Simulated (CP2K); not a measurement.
**SiClOF2 (SMILES [O][Si](F)(F)Cl) at PM3**

Aim: the vertical ionisation energy of SiClOF2 at PM3, from 2 runs. 

The results are computed with CP2K 2026.2.

13 further runs of the same task are left out: 11 that didn't finish, 2 set aside as unsound or not needed.

**1. The molecule**

SiClOF2 has 5 atoms, charge 0, and is taken as a doublet. SMILES: `[O][Si](F)(F)Cl`. The shape is that of a PBE0-D4/def2-TZVP optimisation.

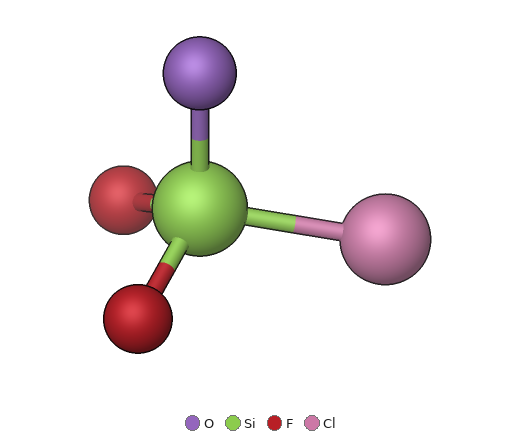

The structure, seen from a chosen angle (oxygen purple, silicon green, fluorine red, chlorine pink).

**2. A single-point energy at PM3**

Contents of mol.inp:

```
&GLOBAL
  PROJECT mol
  RUN_TYPE ENERGY
  PRINT_LEVEL MEDIUM
&END GLOBAL

&FORCE_EVAL
  METHOD QUICKSTEP
  &DFT
    MULTIPLICITY 2
    UNRESTRICTED_KOHN_SHAM T
    &QS
      METHOD PM3
      EPS_DEFAULT 1.0E-10
      &SE
        &COULOMB
          CUTOFF [angstrom] 50
          RC_RANGE [angstrom] 0
        &END COULOMB
        &EXCHANGE
          CUTOFF [angstrom] 50
          RC_RANGE [angstrom] 0
        &END EXCHANGE
      &END SE
    &END QS
    &POISSON
      PERIODIC NONE
      POISSON_SOLVER ANALYTIC
    &END POISSON
    &SCF
      SCF_GUESS ATOMIC
      EPS_SCF 1.0E-07
      MAX_SCF 150
      ADDED_MOS 8
      &DIAGONALIZATION
        ALGORITHM STANDARD
      &END DIAGONALIZATION
      &MIXING
        METHOD DIRECT_P_MIXING
        ALPHA 0.4
      &END MIXING
    &END SCF
    &PRINT
      &MOMENTS
        PERIODIC F
        REFERENCE COM
        MAX_MOMENT 1
      &END MOMENTS
      &MO ON
        ENERGIES T
        OCCUPATION_NUMBERS T
        NDIGITS 6
        &EACH
          QS_SCF 0
        &END EACH
        ADD_LAST NUMERIC
      &END MO
      &HIRSHFELD OFF
      &END HIRSHFELD
    &END PRINT
  &END DFT
  &SUBSYS
    &CELL
      ABC 18.6 18.9 18.4
      PERIODIC NONE
    &END CELL
    &COORD
      O      8.863600     9.551000    10.382600
      Si     9.107700     9.410100     8.765800
      F      8.662100     8.009000     8.217500
      F     10.618400     9.576700     8.376300
      Cl     7.981600    10.891000     8.017400
    &END COORD
  &END SUBSYS
&END FORCE_EVAL
```

The run is started by

```
$ OMP_NUM_THREADS=1 cp2k.psmp -i mol.inp > mol.out 2>&1
```

What it wrote:

```text
CP2K| version string:                                       CP2K version 2026.2
[...]
 GLOBAL| Method name                                                        CP2K
[...]
 GLOBAL| Run type                                                         ENERGY
[...]
 *** WARNING in qs_environment.F:2191 :: More ADDED_MOs requested for beta ***
 *** spin than available.                                                  ***
 *** WARNING in qs_environment.F:2210 :: More added MOs requested than     ***
 *** available. The full set of unoccupied MOs will be used. Use           ***
 *** 'ADDED_MOS -1' to always use all available MOs and to get rid of this ***
[...]
                             - Atoms:                                          5
[...]
                             - Spherical basis functions:                     20
[...]
 Number of electrons:                                                         16
[...]
     1 P_Mix/Diag. 0.40E+00    0.0     0.73221184       -54.0992633962 -5.41E+01
[...]
   142 DIIS/Diag.  0.11E-06    0.0     0.00000010       -57.6447472016 -2.13E-14
  *** SCF run converged in   142 steps ***
  Core-core repulsion energy [eV]:                           1922.47719746679832
  Core Hamiltonian energy [eV]:                             -2644.63505251570859
  Two-electron integral energy [eV]:                        -1692.87097673628955
  Electronic energy [eV]:                                   -3491.07054088385303
  Total energy [eV]:                                        -1568.59334341705471
  Atomic reference energy [eV]:                              1557.53808487653487
  Heat of formation [kcal/mol]:                              -254.94033856654391
[...]
 SE_DIPOLE| Moment [Debye]         -0.75529660       0.92887799       0.12039057
 SE_DIPOLE| Derivative [a.u.]       0.00000000       0.00000000       0.00000000
 ENERGY| Total FORCE_EVAL ( QS ) energy [hartree]            -57.644747201606165
[...]
```

It took 0.54 s on 1 thread of Arm Neoverse V1, shared host.

**3. The singlet cation**

Contents of job.inp:

```
&global
  project_name job
  run_type ENERGY
  print_level MEDIUM
&end global
&force_eval
  method QS
  &dft
    charge 1
    multiplicity 1
    &qs
      method PM3
      eps_default 1.0E-10
      &se
        &coulomb
          cutoff [angstrom] 50
          rc_range [angstrom] 0
        &end coulomb
        &exchange
          cutoff [angstrom] 50
          rc_range [angstrom] 0
        &end exchange
      &end se
    &end qs
    &poisson
      periodic NONE
      poisson_solver ANALYTIC
    &end poisson
    &scf
      scf_guess ATOMIC
      eps_scf 1.0E-07
      max_scf 150
      added_mos 8
      &diagonalization
        algorithm STANDARD
      &end diagonalization
      &mixing
        method DIRECT_P_MIXING
        alpha 0.4
      &end mixing
    &end scf
    &print
      &moments
        periodic F
        reference COM
        max_moment 1
      &end moments
      &mo ON
        energies T
        occupation_numbers T
        ndigits 6
        &each
          qs_scf 0
        &end each
        add_last NUMERIC
      &end mo
      &hirshfeld OFF
      &end hirshfeld
    &end print
  &end dft
  &subsys
    &cell
      abc [angstrom] 18.6 18.9 18.4
      periodic NONE
    &end cell
    &coord
      O      8.863600     9.551000    10.382600
      Si     9.107700     9.410100     8.765800
      F      8.662100     8.009000     8.217500
      F     10.618400     9.576700     8.376300
      Cl     7.981600    10.891000     8.017400
    &end coord
  &end subsys
&end force_eval
```

The run is started by

```
$ OMP_NUM_THREADS=1 cp2k.psmp -i job.inp > job.out 2>&1
```

What it wrote:

```text
CP2K| version string:                                       CP2K version 2026.2
[...]
 GLOBAL| Method name                                                        CP2K
[...]
 GLOBAL| Run type                                                         ENERGY
[...]
 *** WARNING in qs_environment.F:2210 :: More added MOs requested than     ***
 *** available. The full set of unoccupied MOs will be used. Use           ***
 *** 'ADDED_MOS -1' to always use all available MOs and to get rid of this ***
[...]
                             - Atoms:                                          5
[...]
                             - Spherical basis functions:                     20
[...]
 Number of electrons:                                                         30
[...]
     1 P_Mix/Diag. 0.40E+00    0.0     1.53432201       -53.4228878601 -5.34E+01
[...]
   102 DIIS/Diag.  0.80E-07    0.0     0.00000010       -57.2006833889 -2.84E-14
  *** SCF run converged in   102 steps ***
  Core-core repulsion energy [eV]:                           1922.47719746679832
  Core Hamiltonian energy [eV]:                             -2587.38019315249358
  Two-electron integral energy [eV]:                        -1783.21351373207540
  Electronic energy [eV]:                                   -3478.98695001853139
  Total energy [eV]:                                        -1556.50975255173307
  Atomic reference energy [eV]:                              1557.53808487653487
  Heat of formation [kcal/mol]:                                23.71390864202627
[...]
 SE_DIPOLE| Moment [Debye]          1.42215164      -1.65577932      -1.18911730
 SE_DIPOLE| Derivative [a.u.]       0.00000000       0.00000000       0.00000000
 ENERGY| Total FORCE_EVAL ( QS ) energy [hartree]            -57.200683388864419
[...]
```

It took 0.36 s on 1 thread of Arm Neoverse V1, shared host.

**4. What came out**

At PM3:

| quantity | value |
| --- | --- |
| doublet SiClOF2: total energy | -57.64475 Eh |
| doublet SiClOF2: dipole moment | 1.20 D |
| doublet SiClOF2: HOMO energy (highest over α and β) | -11.08 eV |
| doublet SiClOF2: LUMO energy (lowest over α and β) | -1.73 eV |
| doublet SiClOF2: heat of formation | -254.9 kcal/mol |
| singlet cation: total energy | -57.20068 Eh |
| singlet cation: HOMO energy | -17.17 eV |
| singlet cation: LUMO energy | -10.82 eV |
| singlet cation: HOMO–LUMO gap | 6.35 eV |
| singlet cation: heat of formation | 23.7 kcal/mol |
| vertical ionisation energy (to the singlet cation) | 12.084 eV |

In words: The vertical ionisation energy comes to 12.08 eV (1166 kJ/mol). Only the singlet of the ionised species was computed; a triplet could lie lower.
